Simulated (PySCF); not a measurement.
# C3H12GaP (Ga(PH3)Me3): what the fields show

The calculation's input:

```
{"job": {"kind": "uv", "xc": "wB97X-D", "basis": "def2-SVPD", "ip": false, "nstates": 15}, "charge": 0, "multiplicity": 1}
Ga     0.001527    -0.004809    -0.517435
P     -0.000028    -0.016168     2.111138
H      0.650461     1.040313     2.803067
H      0.588984    -1.091971     2.828015
H     -1.227162     0.027730     2.825889
C      1.976924     0.006215    -0.763598
H      2.201068    -0.048408    -1.842689
H      2.466737    -0.860983    -0.292424
H      2.450431     0.924013    -0.380966
C     -0.995710     1.702670    -0.749757
H     -1.034731     1.953431    -1.823548
H     -0.510273     2.550818    -0.241009
H     -2.036716     1.634003    -0.396330
C     -0.981524    -1.712346    -0.798469
H     -1.976964    -1.709734    -0.326417
H     -0.423459    -2.587483    -0.429537
H     -1.139212    -1.861672    -1.880178
```

Launched as:

```sh
OMP_NUM_THREADS=1 python probes_run.py task.json out
```

Geometry: PBE0-D3(BJ)/def2-SVP.

Computed with wB97X-D/def2-SVPD, SCF density, gas phase (PySCF).

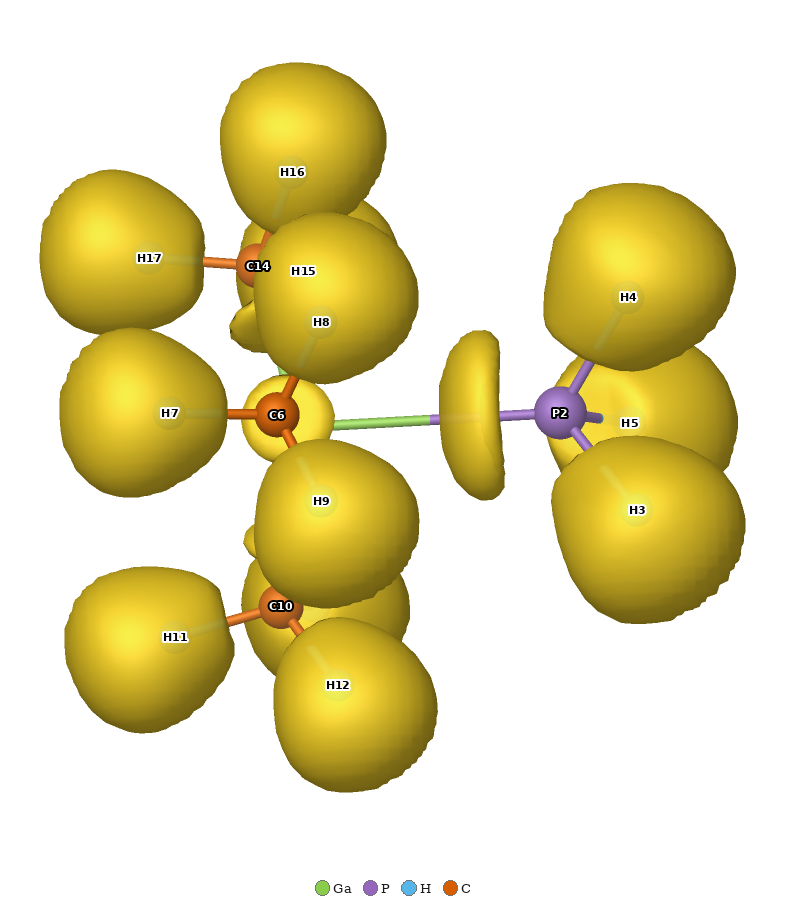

Figure 1. Isosurface of the ELF at 0.85 (yellow), seen from one side. Only the valence region is drawn (cores and ρ < 0.01 e/Å³ removed).

### What do the ELF domains correspond to?

At this value the surface marks out twelve regions around hydrogen nuclei, three lobes of the valence shell of C pointing towards Ga (polar bonds) and one lobe of the valence shell of P pointing towards Ga (polar bonds).


C–Ga (1.99 Å): the ELF peaks at about 0.95 in the valence shell of C, 0.7 Å from its nucleus, and is about 0.60 at the midpoint. Ga–P (2.63 Å): the ELF peaks at about 1 in the valence shell of P, 1.0 Å from its nucleus, and is about 0.60 at the midpoint.

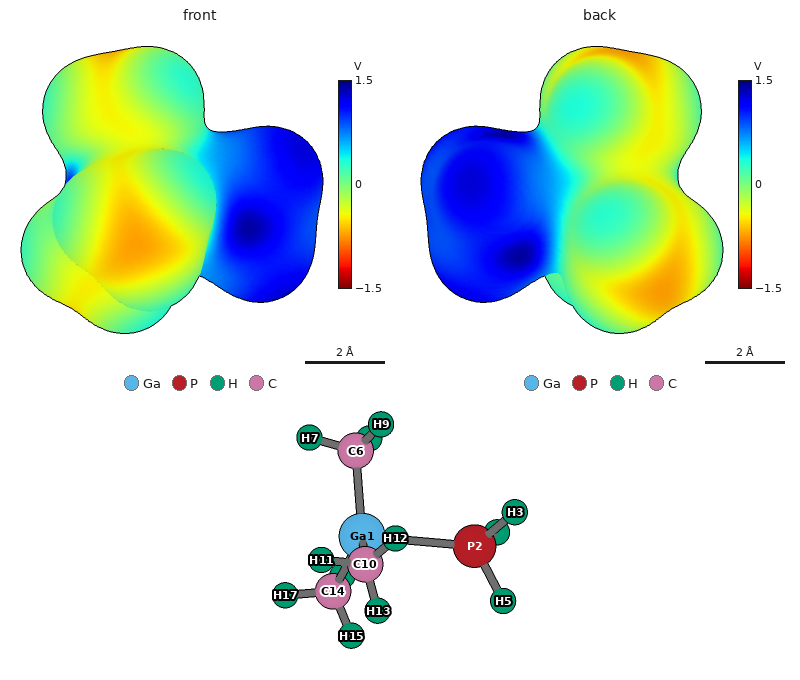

Figure 2. The electrostatic potential painted on the density surface at 0.002 e/bohr³, seen from the front and from behind; red is negative and blue positive. The bare structure is drawn below in the same view.

### Which sites attract a positive test charge, and which a negative one?

A positive charge is drawn to the negative regions and a negative charge to the positive ones. The most negative region (about −0.7 V) lies over C6, C10 and C14, the most positive (about +1.4 V) over P2.

### What dipole moment does the calculation give?

Its dipole moment is 3.25 D.

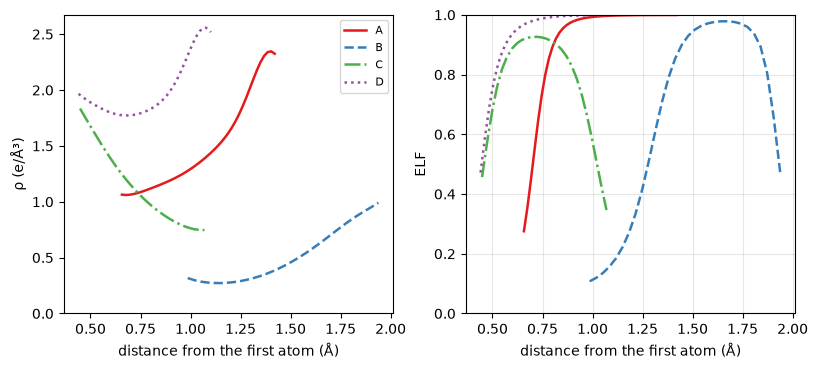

Figure 3. Electron density and ELF along straight lines between neighbouring atoms. The curves leave out the atomic cores.

### Which curve belongs to which contact (C–Ga, C–H, Ga–P and P–H)? The first atom named is at distance zero.

Curve A: P–H (1.42 Å): ρ at the midpoint is about 1.1 e/Å³; the ELF climbs to about 1 towards the hydrogen, as it does in any bond to H. Curve B: Ga–P (2.63 Å): ρ is about 0.32 e/Å³ halfway, with its minimum of 0.27 e/Å³ about 1.2 Å from Ga; the ELF peaks at about 1 in the valence shell of P, 1.0 Å from its nucleus, and is about 0.60 at the midpoint. Curve C: C–Ga (1.99 Å): the density is about 0.76 e/Å³ at the midpoint; the ELF peaks at about 0.95 in the valence shell of C, 0.7 Å from its nucleus, and is about 0.60 at the midpoint. Curve D: C–H (1.10 Å): the density is about 1.8 e/Å³ at the midpoint; the ELF climbs to about 1 towards the hydrogen: an ordinary covalent bond to hydrogen.

Run time: the TDDFT wB97X-D/def2-SVPD run behind this (17 atoms in its input) took 51 s on one thread of Intel Xeon Platinum 8488C, with a peak memory of 1 GiB. The host was shared with other jobs.
